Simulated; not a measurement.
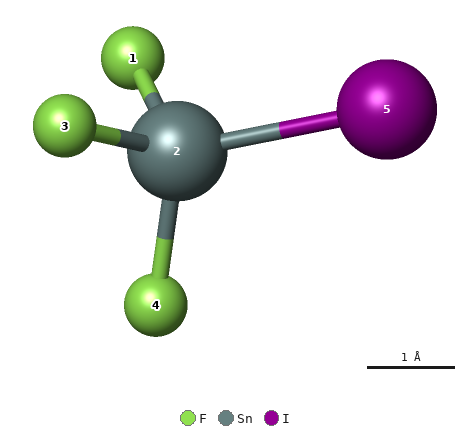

Fig. 1: The structure (ball-and-stick view, seen at a tilt; atoms are numbered from 1 in the order of the input). Sticks mark near contacts. Bond lengths as drawn: F–Sn 1.89 Å and I–Sn 2.61 Å.

# Run report: SnIF3, energy and gradient calculation

- system: SnIF3
- method: HF/3-21G, RHF

The geometry comes from this level: PBE0-D4/def2-TZVP. Figures and captions count atoms from 1; the log counts them from 0 in places.

### Input
```yaml
crystal:
  periodic: [false, false, false]
  atoms:
    - {symbol: F, position_ang: [-0.839600, -0.547000, 1.628200]}
    - {symbol: Sn, position_ang: [0.015800, -0.088900, 0.008600]}
    - {symbol: F, position_ang: [1.802200, -0.670500, 0.196100]}
    - {symbol: F, position_ang: [-0.747900, -1.211200, -1.303700]}
    - {symbol: I, position_ang: [-0.180600, 2.444000, -0.570600]}
basis:
  gaussian: {orbitals: 3-21G-spherical.json}
hamiltonian: {xc: hf}
accuracy: high
output: {forces: true, orbitals: {seedname: orbitals}}
```

Run on 1 thread of Intel Xeon @ 2.90GHz (Ice Lake), 192 GiB of memory available, shared host.

Launched with:
```bash
dft run run.yaml --threads 1 --pin off --max-ram 2610MiB --events-out events.jsonl --progress --plain --runs-dir runs
```

### The program's output
```
Functional definition: HF
  name "HF"
  exchange = exact_x
  correlation = 0
1776 factors; integrals over basis functions are off by at most 2.0e-8 eV
mean field evaluation 1: about -358654.2443 eV, gradient 4.4e1 eV
mean field evaluation 2: about -358654.4580 eV, gradient 4.5e1 eV
mean field evaluation 4: about -358658.0231 eV, gradient 2.0e0 eV
mean field evaluation 8: about -358658.0603 eV, gradient 1.2e-1 eV
mean field evaluation 16: about -358658.0604 eV, gradient 1.6e-8 eV
mean field -358658.06040246 eV, -13180.4406126256 hartree, gradient 1.6e-8 eV, S^2 0.000000; 0 other end points of the search recorded, 0 dependent functions left out
the calculation of the forces begins
reference -358658.06040246 eV, -13180.4406126256 hartree; 65, 65 occupied and 24, 24 virtual orbitals, 1776 factors
Total energy: -358658.06040246 eV, -13180.4406126256 hartree
Atom 0 at    -0.839600    -0.547000     1.628200 Å, force     0.367943     0.087392    -0.657133 eV/Å
Atom 1 at     0.015800    -0.088900     0.008600 Å, force     0.141621    -1.847195     0.421176 eV/Å
Atom 2 at     1.802200    -0.670500     0.196100 Å, force    -0.742982     0.139953    -0.054901 eV/Å
Atom 3 at    -0.747900    -1.211200    -1.303700 Å, force     0.330175     0.368738     0.577379 eV/Å
Atom 4 at    -0.180600     2.444000    -0.570600 Å, force    -0.096757     1.251112    -0.286521 eV/Å
Dipole moment:    -0.031359     0.406857    -0.093254 e Å
```

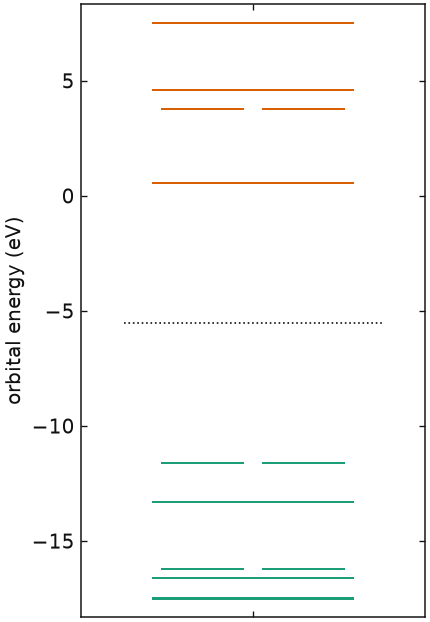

Fig. 2: Orbital energies near the frontier; the dotted line parts filled from empty levels, and levels within 0.02 eV of each other stand side by side. Highest filled −11.62 eV, lowest empty 0.54 eV, 12.16 eV apart.

### Key numbers

| quantity | value |
| --- | --- |
| outcome | converged |
| total energy | −13180.440613 hartree |
| basis functions | 89 |
| largest force | 1.900 eV/Å |
| SCF solution under orbital rotations | stable |
| HOMO | −11.62 eV |
| LUMO | 0.54 eV |
| dipole moment | 2.01 D |
| wall time | 8.7 s |
| peak memory | 0.39 GiB |
